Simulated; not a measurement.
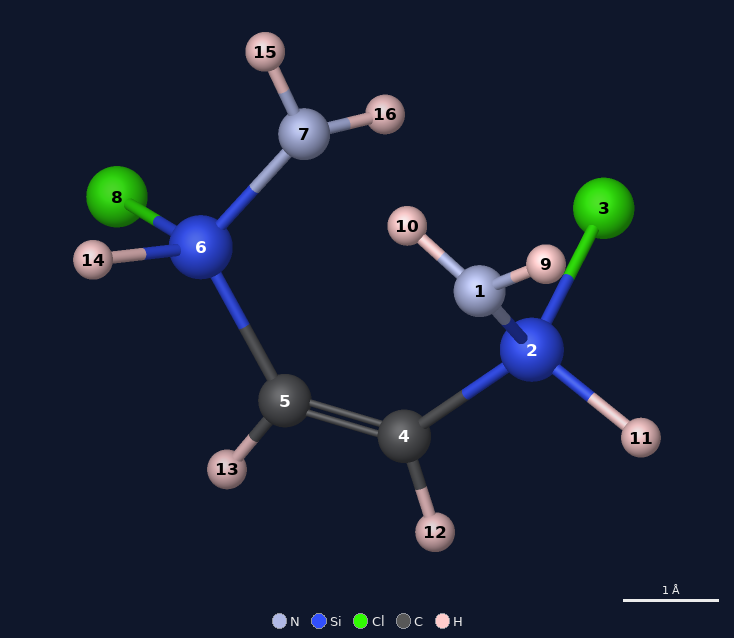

Orthographic view with a scale bar. The geometry was computed by an optimisation with PBE-D4/def2-SVP. No frequency run is at hand to confirm it as a minimum.

Write Cartesian coordinates in Å in the frame of the picture: x to the right, y up, z towards the viewer, origin at the mean of the atomic positions.

```xyz
16
C2H8Cl2N2Si2
N    1.15  -0.03   1.90
Si   1.70  -0.64   0.39
Cl   2.46   0.85  -0.94
C    0.36  -1.55  -0.57
C   -0.90  -1.18  -0.91
Si  -1.79   0.44  -0.58
N   -0.70   1.63   0.07
Cl  -2.67   0.97  -2.41
H    1.85   0.26   2.59
H    0.39   0.66   1.82
H    2.85  -1.57   0.64
H    0.68  -2.56  -0.89
H   -1.51  -1.90  -1.48
H   -2.92   0.30   0.40
H   -1.11   2.49   0.43
H    0.15   1.84  -0.47
```

Time and hardware: the calculation behind this (16 atoms in its input) took 93 s on one NVIDIA H100 GPU, with 3 threads (processor not recorded). The GPU was shared, so the time is rough. The program was a development build.
